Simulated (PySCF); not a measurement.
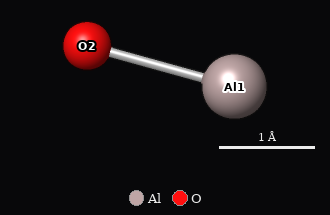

**Figure 1.** The input geometry (ball-and-stick view, seen at an oblique angle; atoms are numbered from 1 in the order of the input). Sticks mark near contacts. Bond lengths as drawn: Al–O 1.62 Å.

## Geometry relaxation of AlO

AlO, multiplicity 2, computed with PBE0/def2-TZVP, UKS, dispersion D4 (PySCF 2.14.0).

Figures and captions count atoms from 1; the log counts them from 0 in places.

Input (input.py):
```python
from pyscf import gto, dft
from pyscf.geomopt.geometric_solver import kernel as optimise

molecule = gto.Mole()
molecule.atom = 'Al 0.682098 -0.856320 0.529539; O 1.629700 -1.963526 1.232965'
molecule.max_memory = 1860
molecule.basis = 'def2-tzvp'
molecule.spin = 1
molecule.charge = 0
molecule.verbose = 3
molecule.build()

ks = dft.UKS(molecule, xc='pbe0')
ks = ks.density_fit(auxbasis='def2-universal-jkfit')
ks.conv_tol = 1e-09
ks.max_cycle = 100
ks.grids.level = 4
ks.disp = 'd4'
converged, mol_eq = optimise(ks, maxsteps=80)
print('converged:', converged)
print(mol_eq.tostring())

ks.reset(mol_eq)
molecule = mol_eq
ks.kernel()
e_tot = ks.e_tot
print(f'total energy: {e_tot:.8f} hartree')
```

Hardware: 1 thread of Arm Neoverse V2, 112 GiB of memory available, shared host.

Run as:
```bash
OMP_NUM_THREADS=1 python input.py
```

What the program printed:
```
#|     Arguments passed to driver run_optimizer():      |#
customengine              <pyscf.geomopt.geometric_solver.PySCFEngine object>
maxiter                   80
----------------------------------------------------------
Custom engine selected.
Bonds will be generated from interatomic distances less than 1.20 times sum of covalent radii
6 internal coordinates being used (instead of 6 Cartesians)
Internal coordinate system (atoms numbered from 1):
Distance 1-2
Translation-X 1-2
Translation-Y 1-2
Translation-Z 1-2
Rotation-A 1-2
Rotation-B 1-2
Rotation-C 1-2
<class 'geometric.internal.Distance'> : 1
<class 'geometric.internal.TranslationX'> : 1
<class 'geometric.internal.TranslationY'> : 1
<class 'geometric.internal.TranslationZ'> : 1
<class 'geometric.internal.RotationA'> : 1
<class 'geometric.internal.RotationB'> : 1
<class 'geometric.internal.RotationC'> : 1
> ===== Optimization Info: ====
> Job type: Energy minimization
> Maximum number of optimization cycles: 80
> Initial / maximum trust radius (Angstrom): 0.100 / 0.300
> Convergence Criteria:
> Will converge when all 5 criteria are reached:
>  |Delta-E| < 1.00e-06
>  RMS-Grad  < 3.00e-04
>  Max-Grad  < 4.50e-04
>  RMS-Disp  < 1.20e-03
>  Max-Disp  < 1.80e-03
> === End Optimization Info ===

Geometry optimization cycle 1
Cartesian coordinates (Angstrom)
 Atom        New coordinates             dX        dY        dZ
  Al   0.682098  -0.856320   0.529539    0.000000  0.000000  0.000000
   O   1.629700  -1.963526   1.232965    0.000000  0.000000  0.000000

WARN: Mole.unit (angstrom) is changed to Bohr

WARN: HOMO -0.237552215430519 >= LUMO -0.237552215430512

converged SCF energy = -317.453539114308  <S^2> = 0.76150101  2S+1 = 2.0114681
--------------- DFUKS_Scanner gradients ---------------
         x                y                z
0 Al     0.0006553853    -0.0007658628     0.0004866606
1 O    -0.0006797844     0.0007631113    -0.0004907083
----------------------------------------------
cycle 1: E = -317.453539114  dE = -317.454  norm(grad) = 0.00159316
Step    0 : Gradient = 1.127e-03/1.134e-03 (rms/max) Energy = -317.4535391143
Hessian Eigenvalues: 5.00000e-02 5.00000e-02 5.00000e-02 ... 5.00000e-02 5.00000e-02 4.78485e-01

Geometry optimization cycle 2
Cartesian coordinates (Angstrom)
 Atom        New coordinates             dX        dY        dZ
  Al   0.681805  -0.856010   0.529333   -0.000293  0.000310 -0.000206
   O   1.630509  -1.963778   1.233256    0.000809 -0.000252  0.000291
converged SCF energy = -317.453540752725  <S^2> = 0.76155927  2S+1 = 2.0115261
--------------- DFUKS_Scanner gradients ---------------
         x                y                z
0 Al     0.0001605762    -0.0001876361     0.0001193182
1 O    -0.0001849632     0.0001846310    -0.0001232572
----------------------------------------------
cycle 2: E = -317.453540753  dE = -1.63842e-06  norm(grad) = 0.000398398
Step    1 : Displace = 6.229e-04/6.229e-04 (rms/max) Trust = 1.000e-01 (=) Grad = 2.817e-04/2.890e-04 (rms/max) E (change) = -317.4535407527 (-1.638e-06) Quality = 1.226
Hessian Eigenvalues: 4.89883e-02 5.00000e-02 5.00000e-02 ... 5.00000e-02 5.00000e-02 3.63457e-01

Geometry optimization cycle 3
Cartesian coordinates (Angstrom)
 Atom        New coordinates             dX        dY        dZ
  Al   0.681776  -0.856018   0.529327   -0.000030 -0.000008 -0.000006
   O   1.631236  -1.963684   1.233375    0.000727  0.000094  0.000119
converged SCF energy = -317.453540858291  <S^2> = 0.76157923  2S+1 = 2.0115459
--------------- DFUKS_Scanner gradients ---------------
         x                y                z
0 Al    -0.0000088670     0.0000101159    -0.0000063611
1 O    -0.0000155115    -0.0000135278     0.0000025848
----------------------------------------------
cycle 3: E = -317.453540858  dE = -1.05567e-07  norm(grad) = 2.55286e-05
```

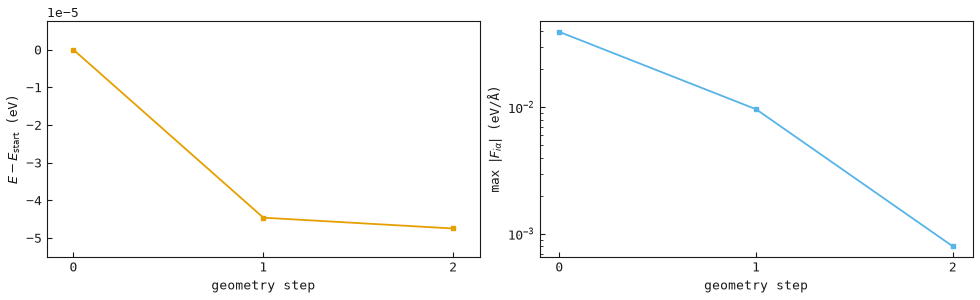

**Figure 2.** Progress of the relaxation, step by step (steps are counted from 0). The energy falls by next to nothing (0.0 eV) in 2 geometry steps. Largest force component: 0.039 eV/Å at the start, 0.0008 eV/Å at the end. The atoms keep their places after the best rigid fit (all moves are under 0.005 Å).

```
Step    2 : Displace = 2.141e-04/2.141e-04 (rms/max) Trust = 1.414e-01 (+) Grad = 1.805e-05/2.074e-05 (rms/max) E (change) = -317.4535408583 (-1.056e-07) Quality = 0.822
Hessian Eigenvalues: 4.89883e-02 5.00000e-02 5.00000e-02 ... 5.00000e-02 5.00000e-02 3.63457e-01
Converged! =D

converged: True
Al          0.68177582       -0.85601783        0.52932709
O           1.63123642       -1.96368398        1.23337531

WARN: HOMO -0.237595091739855 >= LUMO -0.237595091739855

converged SCF energy = -317.453540858365  <S^2> = 0.76158022  2S+1 = 2.0115469
total energy: -317.45354086 hartree
```

Trajectory as extended XYZ (Å, eV, eV/Å), 3 frames, from step=0 to step=2:
```
2
Properties=species:S:1:pos:R:3:forces:R:3 step=0 energy=-8638.35087
Al    0.6821   -0.8563    0.5295   -0.0337   0.0394  -0.0250
O     1.6297   -1.9635    1.2330    0.0350  -0.0392   0.0252
2
Properties=species:S:1:pos:R:3:forces:R:3 step=1 energy=-8638.35091
Al    0.6818   -0.8560    0.5293   -0.0083   0.0096  -0.0061
O     1.6305   -1.9638    1.2333    0.0095  -0.0095   0.0063
2
Properties=species:S:1:pos:R:3:forces:R:3 step=2 energy=-8638.35092
Al    0.6818   -0.8560    0.5293    0.0005  -0.0005   0.0003
O     1.6312   -1.9637    1.2334    0.0008   0.0007  -0.0001
```

Key numbers:

```csv
quantity,value
outcome,converged
total energy,−317.453541 hartree
dispersion energy,−0.000735 hartree
basis functions,68
⟨S²⟩,0.762
dipole moment,4.20 D
wall time,20 s
peak memory,0.6 GiB
```
